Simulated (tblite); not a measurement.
**C2H7NO (ethanolamine) at 3 levels**

We compute a comparison of 3 runs (GFN2-xTB, GFN1-xTB, IPEA1-xTB) of C2H7NO (ethanolamine). Input form: a Python script.

The results are computed with tblite 0.8.0.

6 further runs of the same task are left out: 1 that didn't finish, 5 set aside as unsound or not needed.

**1. The molecule**

C2H7NO: 11 atoms, total charge 0, spin state singlet. As SMILES, `NCCO`. The shape comes from a force field and isn't a relaxed structure. This is one conformer, not always the lowest.

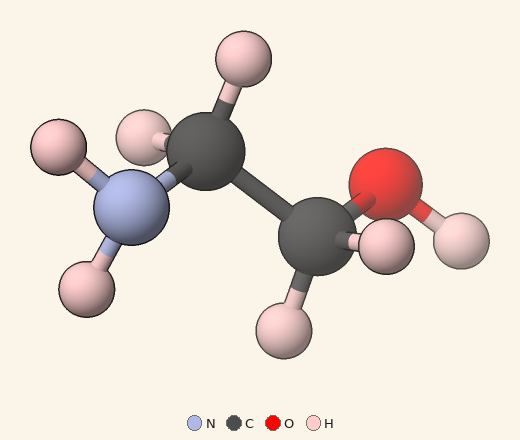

The structure, seen from a chosen angle (nitrogen light blue, carbon dark grey, oxygen red, hydrogen pink).

**2. The energy at GFN2-xTB (run 1)**

Input file start.xyz:

```xyz
11

N     -0.787500     1.486300    -0.194900
C     -0.570800     0.206000     0.380100
C      0.495100    -0.599900    -0.379100
O      0.804200    -1.848900     0.280400
H      0.032700     2.098600    -0.143000
H     -1.504400     1.981600     0.346000
H     -0.187100     0.338800     1.441500
H     -1.443700    -0.414000     0.468300
H      1.411700    -0.025500    -0.472900
H      0.124700    -0.836700    -1.416200
H      1.450300    -2.359200    -0.302100
```

Input file calc.py:

```python
import json
import numpy as np
from tblite.interface import Calculator
from tblite.interface import symbols_to_numbers

symbols = list(map(str, np.loadtxt("start.xyz", skiprows=2, usecols=0, dtype=str, ndmin=1)))
numbers = np.array(symbols_to_numbers(symbols))
positions = np.loadtxt("start.xyz", skiprows=2, usecols=(1, 2, 3), ndmin=2) / 0.5291772

calculator = Calculator("GFN2-xTB", numbers, positions, charge=0, uhf=0)
sp = calculator.singlepoint()

print(f"Energy: {sp.get('energy') * 2625.4996:.8f} kJ/mol")
eps = np.atleast_2d(sp.get("orbital-energies")) * 27.211386
occ = np.atleast_2d(sp.get("orbital-occupations"))
filled = occ.sum(axis=0) if eps.shape[0] == 1 else occ[0]
homo = np.nonzero(filled > 0.5)[0].max()
print(f"HOMO {eps[0, homo]:.4f} eV")
if homo + 1 < eps.shape[1]:
    print(f"LUMO {eps[0, homo + 1]:.4f} eV, gap {eps[0, homo + 1] - eps[0, homo]:.4f} eV")
mu = sp.get("dipole") * 2.541746
print(f"dipole: {np.linalg.norm(mu):.4f} D, components " + " ".join(f"{c:.4f}" for c in mu))
q = sp.get("charges")
print("Charges:", " ".join(f"{s}{i + 1}={c:+.4f}" for i, (s, c) in enumerate(zip(symbols, q))))
out = {k: np.asarray(sp.get(k)).tolist() for k in ("energy", "gradient", "charges", "dipole", "orbital-energies", "orbital-occupations")}
out.update(symbols=symbols, positions=(positions * 0.529177210903).tolist())
json.dump(out, open("results.json", "w"))
```

Launch:

```
python calc.py
```

Log:

```text
------------------------------------------------------------
  cycle        total energy    energy error   density error
------------------------------------------------------------
      1     -14.72708166381  -1.4864150E+01   1.7922722E-01
      2     -14.79289538356  -6.5813720E-02   7.5611191E-02
      3     -14.79996740329  -7.0720197E-03   2.2137481E-02
      4     -14.80014027217  -1.7286888E-04   1.0056588E-02
      5     -14.80019463135  -5.4359181E-05   1.9516195E-03
      6     -14.80020255004  -7.9186871E-06   9.7137720E-04
      7     -14.80020294593  -3.9589132E-07   2.9194053E-04
      8     -14.80020300457  -5.8638072E-08   6.8562103E-05
      9     -14.80020300353   1.0356533E-09   3.4965825E-05
     10     -14.80020300892  -5.3874079E-09   3.9436121E-06
------------------------------------------------------------

 total:                                   0.003 sec
Energy: -38857.92707983 kJ/mol
HOMO -10.0223 eV
LUMO -0.4196 eV, gap 9.6027 eV
dipole: 1.4404 D, components 1.0142 0.9624 -0.3460
Charges: N1=-0.3351 C2=+0.0270 C3=+0.0761 O4=-0.4474 H5=+0.1381 H6=+0.1432 H7=+0.0071 H8=+0.0537 H9=+0.0270 H10=+0.0259 H11=+0.2844
```

Run time: 0.16 s. Hardware: 1 thread of Arm Neoverse V1, shared host.

**3. Energy and gradient at GFN1-xTB (run 2)**

Input file script.py:

```python
# GFN1-xTB energy and gradient
import json
import numpy as np
from tblite.interface import Calculator
from tblite.interface import symbols_to_numbers

geometry = """
N     -0.787500     1.486300    -0.194900
C     -0.570800     0.206000     0.380100
C      0.495100    -0.599900    -0.379100
O      0.804200    -1.848900     0.280400
H      0.032700     2.098600    -0.143000
H     -1.504400     1.981600     0.346000
H     -0.187100     0.338800     1.441500
H     -1.443700    -0.414000     0.468300
H      1.411700    -0.025500    -0.472900
H      0.124700    -0.836700    -1.416200
H      1.450300    -2.359200    -0.302100
"""
lines = [l.split() for l in geometry.strip().splitlines()]
symbols = [l[0] for l in lines]
numbers = np.array(symbols_to_numbers(symbols))
positions = np.array([l[1:4] for l in lines], float) / 0.529177210903

calc = Calculator("GFN1-xTB", numbers, positions, charge=0, uhf=0)
sp = calc.singlepoint()

print(f"total energy: {sp.get('energy') * 2625.4996:.8f} kJ/mol")
eps = np.atleast_2d(sp.get("orbital-energies")) * 27.211386
occ = np.atleast_2d(sp.get("orbital-occupations"))
filled = occ.sum(axis=0) if eps.shape[0] == 1 else occ[0]
homo = np.nonzero(filled > 0.5)[0].max()
print(f"HOMO {eps[0, homo]:.4f} eV")
if homo + 1 < eps.shape[1]:
    print(f"LUMO {eps[0, homo + 1]:.4f} eV, gap {eps[0, homo + 1] - eps[0, homo]:.4f} eV")
mu = sp.get("dipole") * 2.541746
print(f"dipole: {np.linalg.norm(mu):.4f} D, components " + " ".join(f"{c:.4f}" for c in mu))
q = sp.get("charges")
g = sp.get("gradient")
print("atom     charge      dE/dx        dE/dy        dE/dz   (Eh/bohr)")
for i, s in enumerate(symbols):
    print(f"{s:<2}{i + 1:<3} {q[i]:9.4f} {g[i, 0]:12.7f} {g[i, 1]:12.7f} {g[i, 2]:12.7f}")
print(f"gradient norm {np.linalg.norm(g):.6f} Eh/bohr")
out = {k: np.asarray(sp.get(k)).tolist() for k in ("energy", "gradient", "charges", "dipole", "orbital-energies", "orbital-occupations")}
out.update(symbols=symbols, positions=(positions * 0.529177210903).tolist())
json.dump(out, open("results.json", "w"))
```

Launch:

```
python script.py
```

Log:

```text
------------------------------------------------------------
  cycle        total energy    energy error   density error
------------------------------------------------------------
      1     -15.78852494766  -1.5921242E+01   5.7725127E-01
      2     -15.88592317688  -9.7398229E-02   3.0921875E-01
      3     -15.89155158128  -5.6284044E-03   7.7901428E-02
      4     -15.89274715390  -1.1955726E-03   9.3842704E-03
      5     -15.89282732708  -8.0173180E-05   2.7118022E-03
      6     -15.89283461685  -7.2897745E-06   5.4027863E-04
      7     -15.89283532198  -7.0512880E-07   9.9265403E-05
      8     -15.89283533776  -1.5780969E-08   2.8969646E-05
      9     -15.89283533926  -1.4978312E-09   2.6497271E-06
------------------------------------------------------------

 total:                                   0.004 sec
total energy: -41726.63282609 kJ/mol
HOMO -10.9582 eV
LUMO -3.4733 eV, gap 7.4849 eV
dipole: 1.9299 D, components 1.3552 1.2811 -0.4967
atom     charge      dE/dx        dE/dy        dE/dz   (Eh/bohr)
N 1     -0.4919    0.0123336   -0.0284005    0.0116829
C 2      0.0974   -0.0364970    0.0198310   -0.0391763
C 3      0.1888    0.0047224    0.0177506    0.0144796
O 4     -0.5714   -0.0115369   -0.0008985    0.0213647
H 5      0.1896    0.0010891    0.0115648   -0.0000419
H 6      0.1931   -0.0024482    0.0068390    0.0049626
H 7      0.0109    0.0041013    0.0046176    0.0121532
H 8      0.0314    0.0156275   -0.0003581    0.0049484
H 9      0.0110   -0.0067836   -0.0075602    0.0011920
H 10     0.0096   -0.0030520   -0.0054138   -0.0114252
H 11     0.3313    0.0224438   -0.0179719   -0.0201400
gradient norm 0.087554 Eh/bohr
```

It took 0.18 s on 1 thread of Arm Neoverse V1, shared host.

**4. The charge distribution at IPEA1-xTB (ddCPCM ε = 7.58) (run 3)**

Input file xtb_job.py:

```python
import json
import numpy as np
from tblite.interface import Calculator

symbols = ["N", "C", "C", "O", "H", "H", "H", "H", "H", "H", "H"]
numbers = np.array([7, 6, 6, 8, 1, 1, 1, 1, 1, 1, 1])
positions = np.array([  # bohr
    [-1.488159, 2.808700, -0.368308],
    [-1.078656, 0.389284, 0.718285],
    [0.935603, -1.133647, -0.716395],
    [1.519718, -3.493915, 0.529879],
    [0.061794, 3.965779, -0.270231],
    [-2.842904, 3.744681, 0.653845],
    [-0.353568, 0.640239, 2.724040],
    [-2.728198, -0.782347, 0.884959],
    [2.667726, -0.048188, -0.893651],
    [0.235649, -1.581134, -2.676230],
    [2.740670, -4.458242, -0.570886],
])

def run(charge, uhf):
    tb = Calculator("IPEA1-xTB", numbers, positions, charge=charge, uhf=uhf)
    tb.add("spin-polarization", 1.0)
    tb.add("ddX-solvation", 7.58, "cpcm")
    return tb.singlepoint()

states = [[0, 0], [0, 2], [0, 4], [0, 6]]  # charge, unpaired electrons
runs = [run(q, n) for q, n in states]
e = np.array([x.get('energy') for x in runs])
for (q, n), x in zip(states, e):
    print(f"charge {q:+d}, {n} unpaired: E = {x:.8f} Eh, relative {(x - e[0]) * 627.5095:.4f} kcal/mol")
out = {k: np.asarray(runs[0].get(k)).tolist() for k in ("energy", "gradient", "charges", "dipole", "orbital-energies", "orbital-occupations")}
out.update(symbols=symbols, positions=(positions * 0.529177210903).tolist(), state_energies=e.tolist(), state_charges=[x.get("charges").tolist() for x in runs])
json.dump(out, open("results.json", "w"))
```

Launch:

```
python xtb_job.py
```

Log:

```text
------------------------------------------------------------
  cycle        total energy    energy error   density error
------------------------------------------------------------
      1     -17.11062103374  -1.7303639E+01   3.5376235E-01
      2     -17.29612273211  -1.8550170E-01   1.8733318E-01
      3     -17.29206520073   4.0575314E-03   7.3612474E-02
[... 5 lines of this table left out ...]
      9     -17.30910953985  -2.1055477E-09   7.0856318E-06
------------------------------------------------------------

 total:                                   0.158 sec
------------------------------------------------------------
  cycle        total energy    energy error   density error
------------------------------------------------------------
      1     -16.69327319476  -1.6886291E+01   3.4879550E-01
      2     -16.75029082243  -5.7017628E-02   2.7551430E-01
      3     -16.74023821399   1.0052608E-02   2.1348794E-01
[... 16 lines of this table left out ...]
     20     -17.12716380726  -2.3067841E-09   1.0203675E-05
------------------------------------------------------------

 total:                                   0.369 sec
------------------------------------------------------------
  cycle        total energy    energy error   density error
------------------------------------------------------------
      1     -16.25664907038  -1.6449667E+01   3.6449976E-01
      2     -16.27650163010  -1.9852560E-02   3.3760765E-01
      3     -16.87826665724  -6.0176503E-01   1.5800408E-01
[... 9 lines of this table left out ...]
     13     -16.92072864779  -7.5843758E-09   1.0573443E-05
------------------------------------------------------------

 total:                                   0.237 sec
------------------------------------------------------------
  cycle        total energy    energy error   density error
------------------------------------------------------------
      1     -15.86961602210  -1.6062634E+01   3.8553326E-01
      2     -15.72363837239   1.4597765E-01   4.1073106E-01
      3     -16.42762912993  -7.0399076E-01   1.7384773E-01
[... 9 lines of this table left out ...]
     13     -16.48589329465  -1.3728020E-08   9.4510102E-06
------------------------------------------------------------

 total:                                   0.239 sec
charge +0, 0 unpaired: E = -17.30910954 Eh, relative 0.0000 kcal/mol
charge +0, 2 unpaired: E = -17.12716381 Eh, relative 114.1727 kcal/mol
charge +0, 4 unpaired: E = -16.92072865 Eh, relative 243.7127 kcal/mol
charge +0, 6 unpaired: E = -16.48589329 Eh, relative 516.5760 kcal/mol
```

Wall time 1.2 s (1 thread of Arm Neoverse V1, shared host).

Atomic charges (e):

```csv
atom,Mulliken
N1,-0.342
C2,+0.019
C3,+0.038
O4,-0.357
H5,+0.158
H6,+0.155
H7,+0.021
H8,+0.027
H9,+0.034
H10,+0.027
H11,+0.219
```

**5. All runs side by side**

```csv
run,level,task,spin polarization,energy (Eh),dipole moment (D),HOMO energy (eV),LUMO energy (eV),wall time
1,GFN2-xTB,energy,–,-14.800203,1.44,-10.02,-0.42,0.16 s
2,GFN1-xTB,gradient,–,-15.892835,1.93,-10.96,-3.47,0.18 s
3,IPEA1-xTB (ddCPCM ε = 7.58),properties,1,-17.309110,1.73,-11.05,-5.98,1.2 s
```

**6. Outcome**

```
                       quantity         value
            run 3: total energy  -17.30911 Eh
           run 3: dipole moment        1.73 D
             run 3: HOMO energy     -11.05 eV
             run 3: LUMO energy      -5.98 eV
           run 3: HOMO–LUMO gap       5.06 eV
run 3: largest force on an atom    3.299 eV/Å
```

What this shows: The dipole moment (its size) runs from 1.44 D (GFN2-xTB) to 1.93 D (GFN1-xTB). The HOMO–LUMO gap runs from 5.06 eV (IPEA1-xTB) to 9.60 eV (GFN2-xTB). The two ends differ in method and solvent. Force-field and semi-empirical energies have zeros of their own, so their totals don't compare. All runs together took 1.5 s, the longest 1.2 s.
